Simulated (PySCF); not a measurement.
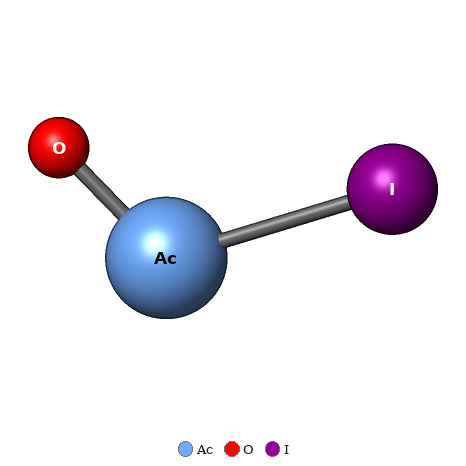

The species is neutral and a spin singlet. The geometry was computed by an optimisation with B3LYP/RSC97/def2-SVP with core potentials. Method: RKS-based B3LYP, Ac Stuttgart RSC 1997 with ECP60, O def2-SVP, I def2-SVP with ECP28; scalar-relativistic core potentials; density fitting (PySCF 2.14.0).

### What is the ideal-gas entropy at 298 K (rigid rotor, harmonic)?

331.5 J/(mol K).

### Give the HOMO–LUMO gap at this level.

3.53 eV.

### Give the HOMO energy (Kohn–Sham orbital) at this level.

−6.29 eV.

### Estimate the harmonic zero-point energy.

6.0 kJ/mol.

The search tried a few shapes and spins; others may lie lower.

The PySCF run behind this (3 atoms in its input) took 2 min of wall time on 4 threads (processor not recorded).
